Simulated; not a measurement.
# K3W2: one candidate structure

Where does K3W2 go from the start given, random cell with space group P6mm (No. 183)?

Method: DFT PBE, scalar-relativistic, plane waves, PAW.

## (1) The structure to begin with

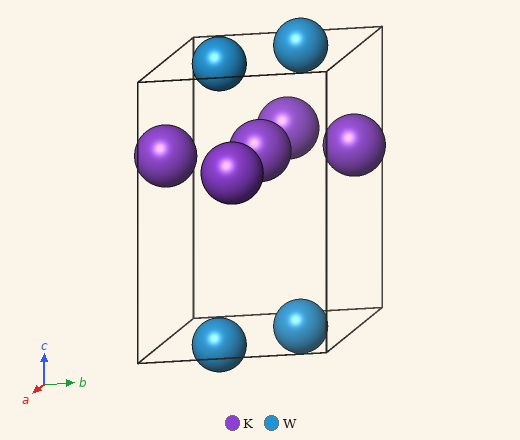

Start, viewed slightly off an axis; potassium purple, tungsten blue. Atoms on the faces are drawn again on the opposite ones.

Coordinates:

```cif
data_structure
_symmetry_space_group_name_H-M 'P6mm'
_symmetry_Int_Tables_number 183
_cell_length_a 5.8818
_cell_length_b 5.8818
_cell_length_c 8.7932
_cell_angle_alpha 90.000
_cell_angle_beta 90.000
_cell_angle_gamma 120.000
_cell_volume 263.45
loop_
_atom_site_label
_atom_site_type_symbol
_atom_site_symmetry_multiplicity
_atom_site_Wyckoff_symbol
_atom_site_fract_x
_atom_site_fract_y
_atom_site_fract_z
_atom_site_occupancy
K1 K 3 c 0.50000 0.00000 0.65813 1
W1 W 2 b 0.66667 0.33333 0.00000 1
```

## (2) A loose first relaxation

input.yaml

```yaml
crystal:
  lattice:
    - [5.8817622488, 0.0, 0.0]
    - [-2.9408811244, 5.0937555265, 0.0]
    - [0.0, 0.0, 8.7931635151]
  atoms:
    - { symbol: K, position: [0.5, 0.0, 0.6581341414] }
    - { symbol: K, position: [0.0, 0.5, 0.6581341414] }
    - { symbol: K, position: [0.5, 0.5, 0.6581341414] }
    - { symbol: W, position: [0.6666666667, 0.3333333333, 0.0] }
    - { symbol: W, position: [0.3333333333, 0.6666666667, 0.0] }
basis:
  ecutwfc: 420
kpoints:
  mp_grid: { grid: [3, 3, 2] }
hamiltonian:
  xc: pbe
scf:
  occupations: { method: gaussian, width: 0.1 }
  lower_state_search: "off"
output:
  forces: true
  stress: true
  eigenvalues: true
relax:
  adjacent_minimum: "off"
  f_tol: 0.04
  max_steps: 70
  cell: { stress_tol: 0.4 }
```

Started as:

```
dft run input.yaml --threads 1 --pin off --max-ram 2560MiB --backend cpu --events-out ev --progress --plain --runs-dir out
```

Log:

```text
Warning: RAYON_NUM_THREADS=1 ignored (pool sized by the plan → 1); use --threads N
Engine: dft, x86_64-unknown-linux-gnu
Pseudopotentials: kind: paw
Pseudopotential: K, paw, valence charge 9, recommended cutoff 420 eV (normal), K.paw
Pseudopotential: W, paw, valence charge 14, recommended cutoff 420 eV (normal), W.paw
Functional definition: PBE
  parameter kappa = 0.804
  parameter beta = 0.06672455060314922
  exchange = pbe_x(kappa = kappa, mu = beta*pi^2/3)
  correlation = pbe_c(beta = beta)
Crystal: 5 atoms, lattice volume = 263.445 Å³
Basis set: ecut = 420 eV, 5117 PW (Γ), exchange–correlation on 80×80×120 points (8 copies of the dense FFT grid, shifted against one another)
Bands: 33, of which v1, the nominal top of the filled ones, is band 28 counted from 1 (27 counted from 0)
Symmetry: 12 space group operations
Space group: P6mm (ITA 183), of the structure as read, at distance tolerance 6.4e-5 Å
k-points: 6 of 18
Non-local potential: K, projectors of the file, l = 0: 3, l = 1: 2, l = 2: 2
Non-local potential: W, projectors of the file, l = 0: 3, l = 1: 2, l = 2: 2, l = 3: 1
PAW form: soft (Blöchl's): semilocal exchange-correlation on the pseudo side does not see the compensation charge
PAW one-centre angular grid: K, 110 points (default); XC on 64 Gauss nodes
PAW one-centre angular grid: W, 590 points (default); XC on 64 Gauss nodes
Initial density: superposition of atomic densities (neutral atoms: chi_scale 0, normalization atom), corrected by the library's trained network
Initial wavefunctions: pseudopotential atomic-orbital guess
Functional: x = pbe(κ = 0.804, μ = 0.2195149727645171), c = pbe(β = 0.06672455060314922)
SCF iter   1: F=—  HF=-25367.082575 eV  |F-HF|=—  |Δ(HF+E_count)|=         —  Δρ=1.30e-2  dr2=2.95e0  ethr=1.77e-3  ⟨swp⟩=7.5  Hψ=889  notcnv=0
preconditioner: auto → LDOS  [metal: Δε(μ)=0.024 eV  Ē_g=1.631 eV  σ=0.100 eV  W_gap=0.13  n_scr=34 (ndim 8)  ℏωp=8.9 eV  f_vac=0.216  D(μ)=9.71/eV (n_scr^D=96)  β→1.0]
SCF iter   2: F=—  HF=-25366.802236 eV  |F-HF|=—  |Δ(HF+E_count)|=   2.80e-1  Δρ=5.62e-3  dr2=1.06e-1  ethr=1.77e-3  ⟨swp⟩=2.7  Hψ=350  notcnv=0  defer=2
SCF iter   3: F=—  HF=-25366.800396 eV  |F-HF|=—  |Δ(HF+E_count)|=   1.84e-3  Δρ=3.97e-3  dr2=5.82e-2  ethr=1.93e-4  ⟨swp⟩=2.0  Hψ=332  notcnv=0  defer=2
SCF iter   4: F=—  HF=-25366.790574 eV  |F-HF|=—  |Δ(HF+E_count)|=   9.82e-3  Δρ=1.07e-3  dr2=1.07e-2  ethr=1.06e-4  ⟨swp⟩=1.8  Hψ=237  notcnv=0  defer=2
SCF iter   5: F=—  HF=-25366.789790 eV  |F-HF|=—  |Δ(HF+E_count)|=   7.84e-4  Δρ=4.21e-4  dr2=9.82e-4  ethr=1.95e-5  ⟨swp⟩=2.0  Hψ=235  notcnv=0  defer=2
SCF iter   6: F=—  HF=-25366.789722 eV  |F-HF|=—  |Δ(HF+E_count)|=   6.80e-5  Δρ=7.23e-5  dr2=2.76e-5  ethr=1.79e-6  ⟨swp⟩=2.0  Hψ=239  notcnv=0  defer=2
SCF iter   7: F=—  HF=-25366.789794 eV  |F-HF|=—  |Δ(HF+E_count)|=   7.13e-5  Δρ=2.37e-5  dr2=3.14e-6  ethr=5.02e-8  ⟨swp⟩=2.0  Hψ=350  notcnv=0  defer=2
SCF iter   8: F=—  HF=-25366.789794 eV  |F-HF|=—  |Δ(HF+E_count)|=   5.55e-7  Δρ=9.92e-6  dr2=2.70e-7  ethr=5.70e-9  ⟨swp⟩=2.0  Hψ=297  notcnv=0  defer=2
SCF iter   9: F=-25366.789794 eV  HF=-25366.789794 eV  |F-HF|=2.03e-8  |Δ(HF+E_count)|=   2.42e-8  Δρ=2.72e-6  dr2=1.91e-8  ethr=1.82e-10  ⟨swp⟩=8.5  Hψ=871  notcnv=0
SCF 1 converged in 9 iterations: F = -25366.789794 eV  dr2 = 1.91e-8
relax step   1: F+E_penalty+E_count = -25366.78979426 eV  Δ(F+E_penalty+E_count) = +0.000e0 eV  max|allowed force component| = 1.441e-1 eV/Å  Δτ_max = 0.0000 Å  P = -2.443 GPa  Ω = 263.445 Å³  (9 SCF iters, dr2 threshold 1.00e-7 eV, accepted)
Crystal: 5 atoms, lattice volume = 235.834 Å³
Basis set: ecut = 420 eV, 4611 PW (Γ), exchange–correlation on 80×80×120 points (8 copies of the dense FFT grid, shifted against one another)
Initial density: handed on by an earlier stage of this run
Initial wavefunctions: those handed on with the density
iter 1 solved again at ethr=3.46e-4 eV; its pass at ethr=3.10e-3 eV (dr2=1.90e-1 eV) is discarded
SCF iter   1: F=—  HF=-25367.226867 eV  |F-HF|=—  |Δ(HF+E_count)|=         —  Δρ=3.96e-3  dr2=1.85e-1  ethr=3.46e-4  ⟨swp⟩=1.0  Hψ=1014  notcnv=0
preconditioner: auto → LDOS  [insulator: Δε(μ)=0.120 eV  Ē_g=1.683 eV  σ=0.100 eV  W_gap=0.58  n_scr=34 (ndim 8)  ℏωp=9.4 eV  f_vac=0.186  D(μ)=7.07/eV (n_scr^D=54)  ε∞_Penn≈32.0  β→1.0]
SCF iter   2: F=—  HF=-25367.210386 eV  |F-HF|=—  |Δ(HF+E_count)|=   1.65e-2  Δρ=2.82e-3  dr2=6.67e-2  ethr=3.37e-4  ⟨swp⟩=2.2  Hψ=312  notcnv=0
SCF iter   3: F=—  HF=-25367.201688 eV  |F-HF|=—  |Δ(HF+E_count)|=   8.70e-3  Δρ=9.52e-4  dr2=5.12e-3  ethr=1.21e-4  ⟨swp⟩=2.0  Hψ=281  notcnv=0
SCF iter   4: F=—  HF=-25367.201033 eV  |F-HF|=—  |Δ(HF+E_count)|=   6.55e-4  Δρ=2.49e-4  dr2=2.06e-4  ethr=9.31e-6  ⟨swp⟩=2.0  Hψ=276  notcnv=0
SCF iter   5: F=—  HF=-25367.201163 eV  |F-HF|=—  |Δ(HF+E_count)|=   1.30e-4  Δρ=9.52e-5  dr2=2.89e-5  ethr=3.75e-7  ⟨swp⟩=2.0  Hψ=249  notcnv=0
SCF iter   6: F=—  HF=-25367.201164 eV  |F-HF|=—  |Δ(HF+E_count)|=   1.31e-6  Δρ=2.84e-5  dr2=2.78e-6  ethr=5.26e-8  ⟨swp⟩=2.2  Hψ=309  notcnv=0
SCF iter   7: F=-25367.201165 eV  HF=-25367.201165 eV  |F-HF|=1.25e-8  |Δ(HF+E_count)|=   1.17e-6  Δρ=6.90e-6  dr2=2.01e-7  ethr=9.09e-10  ⟨swp⟩=7.0  Hψ=838  notcnv=0
SCF 2 converged in 7 iterations: F = -25367.201165 eV  dr2 = 2.01e-7
relax step   2: F+E_penalty+E_count = -25367.20116502 eV  Δ(F+E_penalty+E_count) = -4.114e-1 eV  max|allowed force component| = 9.159e-2 eV/Å  Δτ_max = 0.0624 Å  P = -2.313 GPa  Ω = 235.834 Å³  energy of the carried Pulay correction = +1.069e-3 eV  (7 SCF iters, dr2 threshold 5.00e-7 eV, accepted)
Crystal: 5 atoms, lattice volume = 213.435 Å³
Basis set: ecut = 420 eV, 4155 PW (Γ), exchange–correlation on 80×80×120 points (8 copies of the dense FFT grid, shifted against one another)
iter 1 solved again at ethr=2.51e-4 eV; its pass at ethr=3.10e-3 eV (dr2=1.38e-1 eV) is discarded
SCF iter   1: F=—  HF=-25367.626554 eV  |F-HF|=—  |Δ(HF+E_count)|=         —  Δρ=4.39e-3  dr2=1.37e-1  ethr=2.51e-4  ⟨swp⟩=1.0  Hψ=1124  notcnv=0
preconditioner: auto → LDOS  [insulator: Δε(μ)=0.140 eV  Ē_g=1.780 eV  σ=0.100 eV  W_gap=0.65  n_scr=34 (ndim 8)  ℏωp=9.8 eV  f_vac=0.107  D(μ)=5.52/eV (n_scr^D=34)  ε∞_Penn≈31.6  β→1.0]
SCF iter   2: F=—  HF=-25367.629539 eV  |F-HF|=—  |Δ(HF+E_count)|=   2.98e-3  Δρ=3.73e-3  dr2=1.93e-1  ethr=2.49e-4  ⟨swp⟩=2.5  Hψ=316  notcnv=0
SCF iter   3: F=—  HF=-25367.608015 eV  |F-HF|=—  |Δ(HF+E_count)|=   2.15e-2  Δρ=8.57e-4  dr2=3.24e-3  ethr=2.49e-4  ⟨swp⟩=1.7  Hψ=239  notcnv=0
SCF iter   4: F=—  HF=-25367.608103 eV  |F-HF|=—  |Δ(HF+E_count)|=   8.80e-5  Δρ=3.59e-4  dr2=3.10e-4  ethr=5.89e-6  ⟨swp⟩=2.0  Hψ=284  notcnv=0
SCF iter   5: F=—  HF=-25367.608185 eV  |F-HF|=—  |Δ(HF+E_count)|=   8.23e-5  Δρ=1.14e-4  dr2=5.39e-5  ethr=5.64e-7  ⟨swp⟩=2.0  Hψ=297  notcnv=0
SCF iter   6: F=—  HF=-25367.608197 eV  |F-HF|=—  |Δ(HF+E_count)|=   1.17e-5  Δρ=3.21e-5  dr2=3.33e-6  ethr=9.80e-8  ⟨swp⟩=2.0  Hψ=239  notcnv=0
SCF iter   7: F=-25367.608198 eV  HF=-25367.608199 eV  |F-HF|=1.66e-7  |Δ(HF+E_count)|=   1.37e-6  Δρ=1.04e-5  dr2=3.69e-7  ethr=9.09e-10  ⟨swp⟩=8.2  Hψ=897  notcnv=0
SCF 3 converged in 7 iterations: F = -25367.608198 eV  dr2 = 3.69e-7
relax step   3: F+E_penalty+E_count = -25367.60819835 eV  Δ(F+E_penalty+E_count) = -4.070e-1 eV  max|allowed force component| = 2.672e-1 eV/Å  Δτ_max = 0.1033 Å  P = -2.323 GPa  Ω = 213.435 Å³  energy of the carried Pulay correction = +2.027e-3 eV  (7 SCF iters, dr2 threshold 5.00e-7 eV, accepted)
[... 12 lines left out ...]
relax step   4: F+E_penalty+E_count = -25368.07343077 eV  Δ(F+E_penalty+E_count) = -4.652e-1 eV  max|allowed force component| = 4.454e-1 eV/Å  Δτ_max = 0.1251 Å  P = -2.409 GPa  Ω = 195.522 Å³  energy of the carried Pulay correction = +2.862e-3 eV  (7 SCF iters, dr2 threshold 5.00e-7 eV, accepted)
[... 12 lines left out ...]
relax step   5: F+E_penalty+E_count = -25368.61413422 eV  Δ(F+E_penalty+E_count) = -5.407e-1 eV  max|allowed force component| = 6.666e-1 eV/Å  Δτ_max = 0.1257 Å  P = -2.107 GPa  Ω = 178.203 Å³  energy of the carried Pulay correction = +3.732e-3 eV  (7 SCF iters, dr2 threshold 5.00e-7 eV, accepted)
[... 12 lines left out ...]
relax step   6: F+E_penalty+E_count = -25369.22502779 eV  Δ(F+E_penalty+E_count) = -6.109e-1 eV  max|allowed force component| = 6.914e-1 eV/Å  Δτ_max = 0.1740 Å  P = -1.920 GPa  Ω = 165.397 Å³  energy of the carried Pulay correction = +4.421e-3 eV  (7 SCF iters, dr2 threshold 5.00e-7 eV, accepted)
[... 12 lines left out ...]
relax step   7: F+E_penalty+E_count = -25369.65126617 eV  Δ(F+E_penalty+E_count) = -4.262e-1 eV  max|allowed force component| = 2.447e-1 eV/Å  Δτ_max = 0.1915 Å  P = -0.719 GPa  Ω = 153.148 Å³  energy of the carried Pulay correction = +5.119e-3 eV  (7 SCF iters, dr2 threshold 5.00e-7 eV, accepted)
[... 12 lines left out ...]
relax step   8: F+E_penalty+E_count = -25369.67585171 eV  Δ(F+E_penalty+E_count) = -2.459e-2 eV  max|allowed force component| = 9.536e-4 eV/Å  Δτ_max = 0.0520 Å  P = +0.121 GPa  Ω = 148.685 Å³  energy of the carried Pulay correction = +5.383e-3 eV  (7 SCF iters, dr2 threshold 5.00e-7 eV, accepted)
Basis set: ecut = 420 eV, 2967 PW (Γ), exchange–correlation on 72×72×90 points (8 copies of the dense FFT grid, shifted against one another)
Initial wavefunctions: pseudopotential atomic-orbital guess (no wavefunctions were taken with the density)
iter 1 solved again at ethr=2.66e-6 eV; its pass at ethr=3.10e-3 eV (dr2=1.47e-3 eV) is discarded
SCF iter   1: F=—  HF=-25369.673751 eV  |F-HF|=—  |Δ(HF+E_count)|=         —  Δρ=2.39e-4  dr2=1.06e-5  ethr=2.66e-6  ⟨swp⟩=2.8  Hψ=1384  notcnv=0
eigensolver tolerance schedule: the retry pair's looser diagonalisation over-reported the residual by 137.22 of it (diagonalisation noise at 0.13 of the residual, at the tolerance the schedule requests for it); recorded, not acted on — ethr = c·dr2/N_el stays at c = 1.0e-1
preconditioner: auto → LDOS  [metal: Δε(μ)=0.018 eV  Ē_g=2.179 eV  σ=0.100 eV  W_gap=0.10  n_scr=22 (ndim 8)  ℏωp=11.8 eV  f_vac=0.014  D(μ)=7.50/eV (n_scr^D=70)  β→1.0]
SCF iter   2: F=—  HF=-25369.673758 eV  |F-HF|=—  |Δ(HF+E_count)|=   7.10e-6  Δρ=2.26e-5  dr2=3.26e-7  ethr=1.93e-8  ⟨swp⟩=2.2  Hψ=365  notcnv=0
SCF iter   3: F=—  HF=-25369.673761 eV  |F-HF|=—  |Δ(HF+E_count)|=   2.72e-6  Δρ=6.96e-6  dr2=8.54e-8  ethr=5.94e-10  ⟨swp⟩=2.0  Hψ=368  notcnv=0
SCF iter   4: F=-25369.673761 eV  HF=-25369.673761 eV  |F-HF|=3.49e-10  |Δ(HF+E_count)|=   1.56e-8  Δρ=1.29e-6  dr2=2.87e-9  ethr=5.82e-12  ⟨swp⟩=4.3  Hψ=866  notcnv=0
SCF 9 converged in 4 iterations: F = -25369.673761 eV  dr2 = 2.87e-9
relax step   9: F+E_penalty+E_count = -25369.67376071 eV  Δ(F+E_penalty+E_count) = +2.091e-3 eV  max|allowed force component| = 9.783e-4 eV/Å  Δτ_max = 0.0000 Å  P = +0.113 GPa  Ω = 148.685 Å³  stress off target by 2.03e-1 GPa  SCF on the basis re-selected at this cell (its energy is not comparable with the rows above)  (4 SCF iters)
basis re-selected at this cell: Δ(F+E_penalty+E_count) = +2.091e-3 eV, ΔP = -0.008 GPa vs the last step (what re-selecting the basis moved, of the pressure what is left beyond the Pulay correction that the steps carried, after the strain that the cell walked since its last selection, with what the two solves' SCF thresholds leave and, on support functions, any second-order correction that the steps lacked; it is no measure of the basis error at this ecutwfc). The dense FFT grid was sized anew with the basis: this SCF ran on 36×36×45 points, the steps before it on 40×40×60, so part of this shift can come from that change (see relax.cell in the input reference). This SCF's stress stands 2.03e-1 GPa from its target on what of the cell is left free (relax.cell.stress_tol is 4.00e-1 GPa) and its largest allowed force component is 9.78e-4 eV/Å (relax.f_tol is 4.00e-2 eV/Å): within both
SCF converged after 4 iterations
Free energy (F): -25369.673761 eV
Harris-Foulkes:  -25369.673761 eV  (|F-HF|=3.49e-10)
Internal energy: -25369.636253 eV  (E = F + TS)
E sigma→0 (E₀):  -25369.655007 eV
Entropy (-TS):   -0.037508 eV (-7.502 meV/atom)
Fermi energy:    8.004861 eV
--- Per-component energies (eV) ---
  E_band       = -803.343817
  E_kinetic    = 1652.418482
  E_local      = -4349.124654  (includes V_loc(G=0)·N_el)
  E_nonlocal   = 49.707469
  E_hartree    = 1570.995899
  E_xc         = -929.800527
  E_vxc        = -960.006773  (∫ρ·V_xc dr)
  E_paw        = -19472.096590  (= ΣΔE_a)
  E_vpaw       = -338.327000  (= ΣTr[D̂ρ^β])
  E_aug_tail   = -0.000133  (compensation charges beyond the density's cutoff)
  E_ewald      = -3891.736198
  E_smearing   = -0.037508  (= −TS)
  E_closure    = -0.000000  (closes the sum)
  Σ components = -25369.673761   (vs F -25369.673761, Δ=0.00e0)
--- Forces (eV/Å), atoms counted from 1 ---
  atom   1  K      0.00000000     0.00000000    -0.00065167
  atom   2  K      0.00000000     0.00000000    -0.00065167
  atom   3  K      0.00000000     0.00000000    -0.00065167
  atom   4  W      0.00000000    -0.00000000     0.00097876
  atom   5  W     -0.00000000     0.00000000     0.00097876
  max |Σ_I F_I| component: 2.53e-6 eV/Å
--- Stress (GPa, compression-positive) ---
        0.202593      -0.000000      -0.000000
       -0.000000       0.202593       0.000000
       -0.000000       0.000000      -0.066220
  P = ⅓ Tr σ = 0.1130 GPa (1.130 kbar)
--- Band table (eV; the first three rows and the last of 6) ---
  k-point 0: bands = ["-65.4894", "-65.4674", "-29.7795", "-29.7795", "-29.6359", "-29.5893", "-29.5695", "-29.5695", "-25.1347", "-24.0584", "-24.0584", "-10.7794", "-9.1127", "-9.1127", "-8.1871", "-7.2898", "-7.2898", "-6.7233", "-6.3629", "-6.3629", "3.5795", "7.0151", "7.7990", "7.7990", "7.8243", "7.8979", "7.8979", "8.1551", "8.1551", "8.4633", "8.8328", "8.9676", "8.9676"]
  k-point 1: bands = ["-65.4894", "-65.4674", "-29.7795", "-29.7795", "-29.6365", "-29.5893", "-29.5694", "-29.5694", "-25.1330", "-24.0586", "-24.0586", "-10.7750", "-9.1131", "-9.1131", "-8.2134", "-7.2856", "-7.2856", "-6.7233", "-6.3630", "-6.3630", "4.1243", "6.7694", "6.9283", "7.4591", "7.4591", "7.7650", "8.0018", "8.0018", "8.0194", "8.0194", "8.3100", "9.3925", "9.3925"]
  k-point 2: bands = ["-65.4848", "-65.4720", "-29.7907", "-29.7430", "-29.6261", "-29.6069", "-29.5991", "-29.5579", "-24.9302", "-24.3148", "-24.0630", "-10.1291", "-8.9376", "-8.5663", "-8.0105", "-7.4972", "-7.4793", "-7.3425", "-7.2945", "-6.4502", "4.4175", "6.7215", "7.2111", "7.4097", "7.4759", "7.4920", "7.4952", "8.4220", "8.5618", "9.2881", "9.3103", "9.4378", "9.5575"]
  k-point 5: bands = ["-65.4784", "-65.4784", "-29.8017", "-29.6751", "-29.6751", "-29.6129", "-29.6129", "-29.5467", "-24.6332", "-24.6332", "-24.0682", "-9.2075", "-9.2075", "-8.6367", "-7.7717", "-7.7717", "-7.5172", "-7.5172", "-7.2956", "-7.0355", "5.9458", "5.9458", "6.6305", "6.8270", "7.5744", "7.5744", "7.7475", "7.7475", "8.5393", "9.4868", "9.4868", "9.9533", "9.9947"]
--- Relaxed structure (8 steps of the walk, 8 accepted, 1 SCFs on fresh bases) ---
  F+E_penalty+E_count = -25369.67376071 eV   max|allowed force component| = 9.783e-4 eV/Å   (the final SCF, on the basis selected at the relaxed cell)
  cell:  # Å, volume = 148.6851 Å³
    - [5.2600010651093285, 1.1504893032728289e-17, 4.3534872872361446e-17]
    - [-2.6300005325546643, 4.555294546317884, -2.176743643618074e-17]
    - [6.508410907855987e-17, -2.3599471115046888e-32, 6.205335741640525]
  atoms:
    - { symbol: K, position: [0.5, -1.1365020734495613e-33, 0.5948948665569173] }
    - { symbol: K, position: [-7.360873487667433e-18, 0.5, 0.5948948665569173] }
    - { symbol: K, position: [0.5, 0.5, 0.5948948665569173] }
    - { symbol: W, position: [0.6666666666666667, 0.3333333333333333, 0.0948589122646243] }
    - { symbol: W, position: [0.3333333333333333, 0.6666666666666667, 0.0948589122646243] }
```

Wall time 24 s (1 thread of Intel Xeon 6975P-C (Granite Rapids), shared host); peak memory 0.44 GiB.

The steps of the relaxation:

```csv
step,E - E(step 1) (eV/cell),largest force component (eV/Å),pressure (GPa),volume (Å³)
1,0.0000,0.1441,-2.44,263.45
2,-0.4114,0.0916,-2.31,235.83
3,-0.8184,0.2672,-2.32,213.43
4,-1.2836,0.4454,-2.41,195.52
5,-1.8243,0.6666,-2.11,178.20
6,-2.4352,0.6914,-1.92,165.40
7,-2.8615,0.2447,-0.72,153.15
8,-2.8861,0.0010,0.12,148.69
9,-2.8840,0.0010,0.11,148.69
```

Step 1 is the start. Step 9 repeats the geometry before it on a plane-wave basis chosen anew for that cell, so its energy need not be comparable with the rows above.

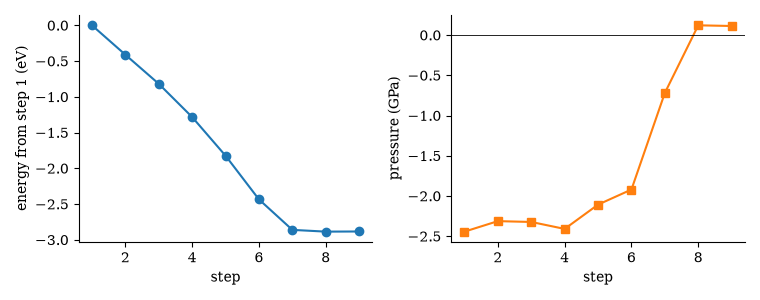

Energy and pressure along the relaxation.

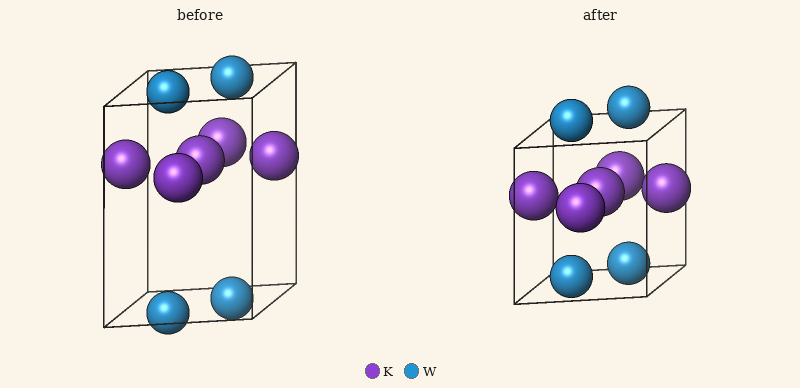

Before and after, at one scale.

|  | before | after | change |
| --- | --- | --- | --- |
| a (Å) | 5.882 | 5.260 | -10.6 % |
| b (Å) | 5.882 | 5.260 | -10.6 % |
| c (Å) | 8.793 | 6.205 | -29.4 % |
| volume (Å³/atom) | 52.69 | 29.74 | -43.6 % |
| shortest distance (Å) | 2.941 | 2.630 | -10.6 % |
| space group (0.01 Å) | P6mm | P6/mmm | changed |

[end of part 1 of 2]
